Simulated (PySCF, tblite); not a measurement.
# C₄H₁₁ClSeSi₂: geometry, infrared bands and NMR shifts

What infrared bands and NMR shifts should C₄H₁₁ClSeSi₂ (`C[Si@](Cl)([Se][SiH3])C1CC1`) show?

Programs: tblite 0.8.0 and PySCF 2.14.0, with density-fitted response routines of our own. Each step states its level of theory. These are calculated values for one molecule in the gas phase, unless marked as measured. Atoms count from 0, in the outputs and in this text.

**1. The molecule as given**

19 atoms, charge 0, multiplicity 1; geometry from: force field or distance geometry start.

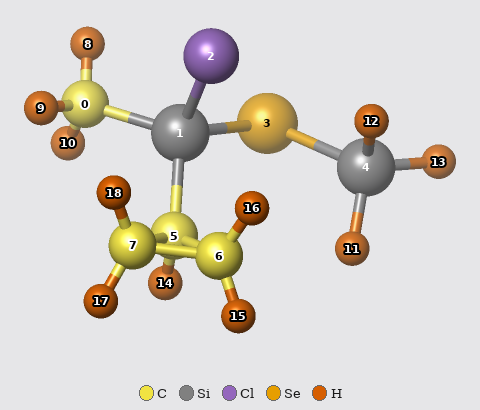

As it starts; carbon yellow, silicon grey, chlorine purple, selenium amber, hydrogen orange, atoms numbered.

**2. Relaxing the molecule with GFN2-xTB**

Job settings and geometry (Å):

```
{"job": {"kind": "relax", "xc": "GFN2-xTB", "basis": "xTB"}, "charge": 0, "multiplicity": 1}
C     -0.392300     2.678800     0.090000
Si     0.292400     0.965700     0.265600
Cl     0.417300     0.512500     2.327100
Se     2.394200     0.950500    -0.641400
Si     2.669300    -1.287000    -0.212200
C     -0.828300    -0.227500    -0.669100
C     -1.047100    -1.589900    -0.042800
C     -2.133300    -0.533700     0.031700
H      0.257900     3.401300     0.621500
H     -1.424300     2.714000     0.532000
H     -0.453500     2.944600    -0.986900
H      1.735000    -2.062800    -1.050600
H      2.413300    -1.567500     1.210800
H      4.052600    -1.674200    -0.556900
H     -0.894100    -0.186700    -1.772300
H     -1.252000    -2.403400    -0.757400
H     -0.540800    -1.781500     0.933000
H     -2.991600    -0.738400    -0.659300
H     -2.284700    -0.105600     1.047600
```

Launch:

```sh
$ OMP_NUM_THREADS=1 python probes_run.py task.json out
```

The driver reads the jobs from task.json and runs them one after another.

What it wrote:

```text
step      E/eV     max force
  0    -691.43936    1.444
  1    -691.60724    0.981
  2    -691.71775    0.667
  3    -691.74424    0.433
  4    -691.78040    0.372
  5    -691.79452    0.487
  6    -691.81024    0.333
  7    -691.81608    0.179
  8    -691.82102    0.142
  9    -691.82458    0.132
 10    -691.82766    0.126
 11    -691.83090    0.134
 12    -691.83545    0.160
 13    -691.84046    0.171
 14    -691.84408    0.143
 15    -691.84596    0.081
 16    -691.84717    0.070
 17    -691.84851    0.121
 18    -691.85023    0.191
 19    -691.85228    0.210
 20    -691.85439    0.159
 21    -691.85624    0.100
 22    -691.85775    0.109
 23    -691.85916    0.131
 24    -691.86080    0.126
 25    -691.86276    0.091
 26    -691.86460    0.085
 27    -691.86590    0.083
 28    -691.86686    0.076
 29    -691.86780    0.070
 30    -691.86867    0.069
 31    -691.86920    0.052
 32    -691.86947    0.041
 33    -691.86969    0.041
 34    -691.87002    0.047
 35    -691.87045    0.054
 36    -691.87090    0.044
 37    -691.87123    0.036
 38    -691.87146    0.033
 39    -691.87164    0.026
 40    -691.87179    0.024
 41    -691.87192    0.027
 42    -691.87208    0.030
 43    -691.87229    0.039
 44    -691.87255    0.050
 45    -691.87277    0.045
 46    -691.87290    0.027
 47    -691.87298    0.020
 48    -691.87304    0.018
 49    -691.87311    0.025
 50    -691.87316    0.022
 51    -691.87322    0.022
 52    -691.87326    0.016
 53    -691.87331    0.021
 54    -691.87335    0.023
 55    -691.87339    0.015
 56    -691.87342    0.016
 57    -691.87346    0.015
 58    -691.87350    0.021
 59    -691.87354    0.020
 60    -691.87357    0.010
```

Relaxation path: (not every step is listed)

```csv
step,energy from step 0 (eV),largest force (eV/Å)
0,0.0000,1.4437
1,-0.1679,0.9812
2,-0.2784,0.6665
3,-0.3049,0.4327
4,-0.3410,0.3716
5,-0.3552,0.4874
6,-0.3709,0.3330
7,-0.3767,0.1793
8,-0.3817,0.1420
12,-0.3961,0.1605
16,-0.4078,0.0701
20,-0.4150,0.1594
24,-0.4214,0.1256
28,-0.4275,0.0759
32,-0.4301,0.0412
36,-0.4315,0.0444
40,-0.4324,0.0243
44,-0.4332,0.0500
48,-0.4337,0.0177
52,-0.4339,0.0163
55,-0.4340,0.0153
56,-0.4341,0.0157
57,-0.4341,0.0153
58,-0.4341,0.0209
59,-0.4342,0.0201
60,-0.4342,0.0095
```

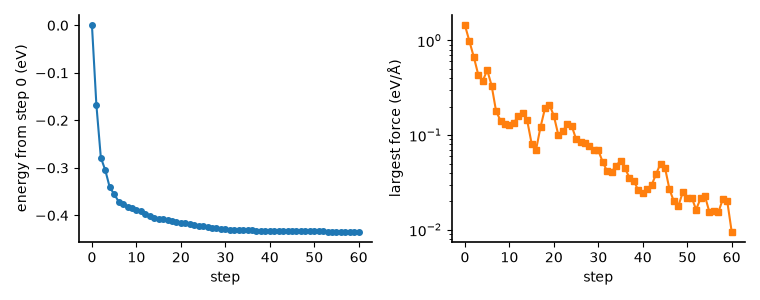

Energy and force, step by step.

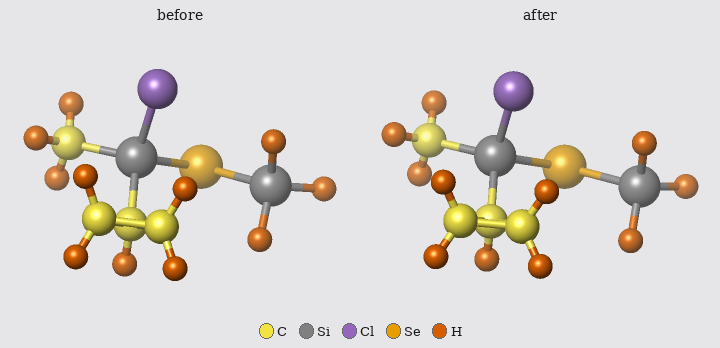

Before and after, at one scale.

Distances of close pairs at the start and the end, largest changes first:

```csv
bond,before (Å),after (Å),change (Å)
Si1–Cl2,2.114,2.033,-0.081
C0–Si1,1.853,1.900,+0.046
C7–H17,1.121,1.080,-0.041
C0–H9,1.123,1.085,-0.038
C6–H16,1.116,1.080,-0.036
C7–H18,1.113,1.079,-0.033
C6–C7,1.517,1.490,-0.027
Si1–Se3,2.289,2.315,+0.026
```

The next job starts from the end point, and lists it.

**3. Infrared spectrum with GFN2-xTB**

Job settings and geometry (Å):

```
{"job": {"kind": "ir", "xc": "GFN2-xTB", "basis": "xTB"}, "charge": 0, "multiplicity": 1}
C     -0.341829     2.800341     0.076629
Si     0.201522     0.995057     0.310075
Cl     0.242665     0.539932     2.291329
Se     2.331423     0.838737    -0.583856
Si     2.808285    -1.372301    -0.253435
C     -0.921468    -0.242098    -0.570385
C     -1.131759    -1.621667    -0.009506
C     -2.242362    -0.628762     0.034353
H      0.342704     3.473433     0.584343
H     -1.339227     2.968968     0.469830
H     -0.340743     3.063730    -0.976003
H      1.926727    -2.162078    -1.107959
H      2.585581    -1.684840     1.153600
H      4.206736    -1.486602    -0.638514
H     -0.901133    -0.177696    -1.651648
H     -1.202736    -2.446902    -0.702587
H     -0.642474    -1.876119     0.918581
H     -3.085330    -0.765444    -0.626264
H     -2.506385    -0.206436     0.991835
```

What it wrote:

```text
mode    cm-1     km/mol
  1      25.1      2.58
  2      36.4      0.16
  3      72.7      2.47
  4      77.3      0.21
  5      86.7      1.74
  6      96.9      0.24
  7     105.4      0.84
  8     137.3      2.84
  9     138.4      4.24
 10     162.4      7.86
 11     238.5      2.22
 12     304.6     12.74
 13     353.0     77.18
 14     363.5     28.91
 15     461.4     77.30
 16     514.8     35.40
 17     534.3     37.36
 18     647.4     46.48
 19     743.2    400.39
 20     749.8    166.71
 21     754.6    249.81
 22     771.4    136.32
 23     805.3      4.32
 24     822.2    127.72
 25     826.8    105.90
 26     847.6     24.18
 27     961.0      0.25
 28     998.6     38.33
 29    1023.4     22.76
 30    1072.5      1.24
 31    1075.8      0.24
 32    1102.3      0.49
 33    1156.5      0.47
 34    1236.6      4.62
 35    1341.7     21.29
 36    1361.4     29.83
 37    1443.3      0.99
 38    1458.7      1.32
 39    1465.1      0.87
 40    1485.2      0.15
 41    2287.0    214.93
 42    2299.6    174.69
 43    2333.0    220.89
 44    3036.9     15.52
 45    3042.0     15.27
 46    3045.7     11.46
 47    3052.9     18.72
 48    3083.0     15.90
 49    3086.1     10.25
 50    3090.8     19.28
 51    3105.6     66.72
```

Which atoms move in the most intense modes:

```csv
cm⁻¹,km/mol,atoms
743,400.4,"H13 34 %, H12 33 %, H11 18 %"
750,166.7,"H13 54 %, H11 26 %, H12 12 %"
755,249.8,"C0 36 %, Si1 35 %"
771,136.3,"H11 46 %, H12 46 %"
822,127.7,"H9 34 %, H10 33 %, C0 16 %"
2287,214.9,H11 95 %
2300,174.7,H12 95 %
2333,220.9,H13 96 %
```

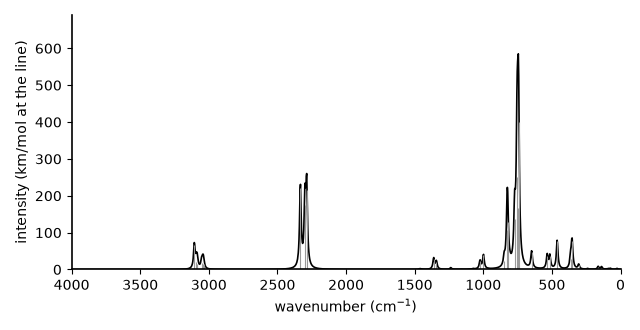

The infrared spectrum from these modes, unscaled. Lines are broadened to a width of 14 cm⁻¹ (Lorentzian).

**4. Nuclear shieldings: PBE0/pcSseg-1**

Same as in step 3 but for these lines:

```diff
@@ -1,2 +1,2 @@
-{"job": {"kind": "ir", "xc": "GFN2-xTB", "basis": "xTB"}, "charge": 0, "multiplicity": 1}
+{"job": {"kind": "nmr", "xc": "PBE0", "basis": "pcSseg-1"}, "charge": 0, "multiplicity": 1}
 C     -0.341829     2.800341     0.076629
```

With the program's defaults for keys left out, this is: GIAO PBE0/pcSseg-1 NMR shielding, non-relativistic, gas phase.

What it wrote:

```text
coarse grid: 74384 points
cycle   1  E = -3598.6268811505  dE = -2.487e-01  |g| = 7.810e-01  |ddm| = 4.129e+00
cycle   2  E = -3598.6269839679  dE = -1.028e-04  |g| = 5.757e-01  |ddm| = 9.102e-01
cycle   3  E = -3598.6877249950  dE = -6.074e-02  |g| = 1.377e-01  |ddm| = 5.912e-01
cycle   4  E = -3598.6923858480  dE = -4.661e-03  |g| = 2.588e-02  |ddm| = 1.515e-01
cycle   5  E = -3598.6925139703  dE = -1.281e-04  |g| = 6.394e-03  |ddm| = 3.164e-02
cycle   6  E = -3598.6925244115  dE = -1.044e-05  |g| = 1.534e-03  |ddm| = 7.675e-03
cycle   7  E = -3598.6925249500  dE = -5.385e-07  |g| = 4.674e-04  |ddm| = 1.953e-03
final grid: 152600 points
cycle   8  E = -3598.6925214719  dE = -4.153e-08  |g| = 5.809e-04  |ddm| = 2.743e-03
cycle   9  E = -3598.6925213906  dE =  8.127e-08  |g| = 7.973e-04  |ddm| = 1.678e-03
cycle  10  E = -3598.6925215613  dE = -1.707e-07  |g| = 4.944e-05  |ddm| = 9.796e-04
cycle  11  E = -3598.6925215620  dE = -6.512e-10  |g| = 7.293e-06  |ddm| = 6.617e-05
converged SCF energy = -3598.6925215620

GIAO shielding tensors (ppm)
atom      isotropic    diamagn.    paramagn.     s11        s22        s33       span
  0 C      179.221     253.951     -74.730    168.266    174.900    194.496     26.230
  1 Si     302.716     879.078    -576.362    290.268    300.333    317.548     27.280
  2 Cl     938.738    1150.655    -211.918    880.115    940.599    995.498    115.383
  3 Se    2203.704    3005.458    -801.754   1952.193   2119.010   2539.909    587.716
  4 Si     413.799     880.076    -466.277    381.035    407.812    452.550     71.514
  5 C      180.808     255.979     -75.171    149.804    167.897    224.724     74.920
  6 C      183.064     251.917     -68.853    154.919    179.699    214.574     59.656
  7 C      184.814     255.535     -70.721    158.572    178.364    217.506     58.934
  8 H       30.891      28.855       2.035     26.305     28.826     37.541     11.236
  9 H       31.013      30.070       0.944     25.962     28.750     38.328     12.366
 10 H       31.123      30.611       0.512     26.632     28.863     37.874     11.242
 11 H       26.801      30.396      -3.595     21.978     25.943     32.484     10.506
 12 H       26.855      29.698      -2.844     22.436     25.885     32.242      9.807
 13 H       27.124      28.619      -1.496     22.436     24.417     34.518     12.082
 14 H       31.649      33.774      -2.126     24.643     28.947     41.356     16.713
 15 H       31.020      31.243      -0.223     25.391     25.916     41.754     16.363
 16 H       31.121      32.886      -1.765     25.099     30.195     38.069     12.970
 17 H       31.151      31.089       0.062     24.834     26.018     42.602     17.768
 18 H       31.469      32.497      -1.028     24.408     30.740     39.259     14.851
```

Wall time 1.7 min (1 thread of Arm Neoverse N1, shared host); peak memory 1.1 GiB.

Shifts follow as δ = σ(reference) − σ, with reference shieldings (ppm) from runs at the same level and on the same kind of geometry: 1H TMS 31.72, 13C TMS 186.9, 29Si TMS 349.2, 77Se Me2Se 1758, 35Cl HCl 950. The references are single molecules in the gas phase. Atoms listed in one row are averaged.

```csv
atoms,environment,σ (ppm),δ (ppm)
C0,methyl carbon bonded to Si,179.2,7.7
C5,three-membered-ring carbon,180.8,6.1
C6,three-membered-ring carbon,183.1,3.9
C7,three-membered-ring carbon,184.8,2.1
"H11, H12, H13",hydrogen on a silicon bonded to Se,26.93,4.79
"H8, H9, H10",hydrogen on a methyl carbon bonded to Si,31.01,0.71
H15,hydrogen on a three-membered-ring carbon,31.02,0.70
H16,hydrogen on a three-membered-ring carbon,31.12,0.60
H17,hydrogen on a three-membered-ring carbon,31.15,0.57
H18,hydrogen on a three-membered-ring carbon,31.47,0.25
H14,hydrogen on a three-membered-ring carbon,31.65,0.07
Si1,"silicon bonded to 2 C, Cl, Se",302.7,46.4
Si4,"silicon bonded to Se, 3 H",413.8,-64.6
Cl2,chlorine bonded to Si,939,11
Se3,selenium bonded to 2 Si,2204,-445
```

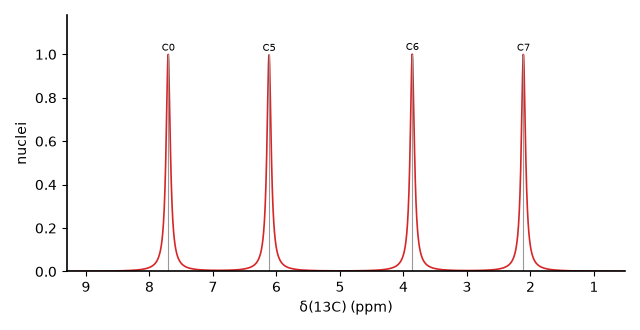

13C lines at the computed shifts, without couplings. Lines are broadened to a width of 0.08 ppm (Lorentzian).

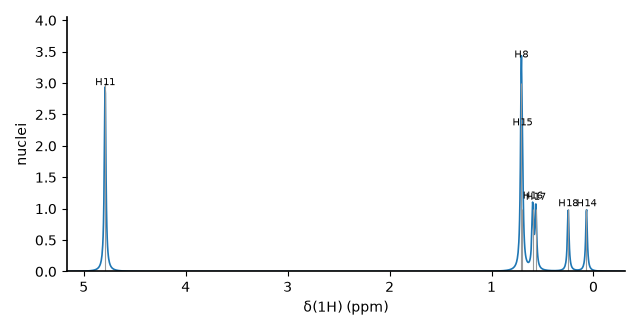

1H lines at the computed shifts, without couplings. Lines are broadened to a width of 0.02 ppm (Lorentzian).

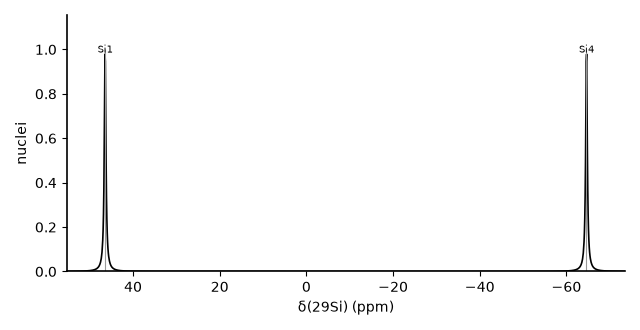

29Si lines at the computed shifts, without couplings. Lines are broadened to a width of 0.44 ppm (Lorentzian).

Charges from the same density, by scheme (e):

```csv
atoms,Mulliken,IAO,Hirshfeld,ESP fit
C0,-0.60,-0.72,-0.21,-0.55
Si1,1.00,0.94,0.36,0.29
Cl2,-0.31,-0.31,-0.10,-0.14
Se3,-0.62,-0.36,-0.15,-0.28
Si4,0.51,0.49,0.28,0.21
C5,-0.55,-0.43,-0.14,-0.04
C6,-0.20,-0.28,-0.09,-0.35
C7,-0.19,-0.28,-0.09,-0.30
```

Mulliken charges:

C0 -0.60; Si1 1.00; Cl2 -0.31; Se3 -0.62; Si4 0.51; C5 -0.55; C6 -0.20; C7 -0.19; H8 0.16; H9 0.15; H10 0.15; H11 -0.06; H12 -0.06; H13 -0.06; H14 0.16; H15 0.13; H16 0.14; H17 0.13; H18 0.14

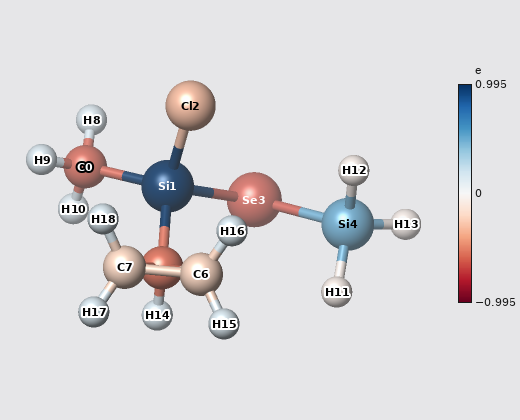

Mulliken charges, as colours on the atoms.

Mayer bond orders: C0–Si1 1.00, Si1–Cl2 0.99, Si1–Se3 0.94, Se3–Si4 0.92, Si1–C5 0.86, C5–C6 0.96, C6–C7 0.98, C7–C5 0.95.

Ring of atoms C5, C6, C7: NICS(0) -45.2, NICS(1) -9.2, NICS(1)zz -25.3 ppm (means of both faces).

In rings of three or four atoms NICS is ruled by the nearby σ bonds, so it says little on aromaticity.

**5. Results**

| quantity | value |
| --- | --- |
| strongest single infrared mode (GFN2-xTB) | 743 cm⁻¹, 400 km/mol |
| zero-point energy (GFN2-xTB) | 84.8 kcal/mol |
| 13C shifts against TMS (PBE0/pcSseg-1) | 7.7, 6.1, 3.9, 2.1 ppm |
| 1H shifts against TMS (PBE0/pcSseg-1, means over atoms taken as alike) | 4.79, 0.71, 0.70, 0.60, 0.57, 0.25, 0.07 ppm |
| 29Si shifts against TMS (PBE0/pcSseg-1) | 46.4, -64.6 ppm |
| 35Cl shifts against HCl (PBE0/pcSseg-1) | 11 ppm |
| 77Se shifts against Me2Se (PBE0/pcSseg-1) | -445 ppm |

The optimisation took 60 steps and gained 0.434 eV; among the close pairs (by a distance rule), Si1–Cl2 changed most, from 2.114 to 2.033 Å. No mode is imaginary among the 51: a minimum at this level. The strongest single mode, at 743 cm⁻¹, is carried by H13, H12, H11. GFN2-xTB is a fitted tight-binding method: band positions and strengths are rough. Its intensities can rank the bands wrongly. At PBE0/pcSseg-1: The widest tensor belongs to Se3: span 588 ppm, with a paramagnetic part of -802 ppm. Spin-orbit coupling is left out, which matters for shieldings and couplings at and beside the heavy atoms.
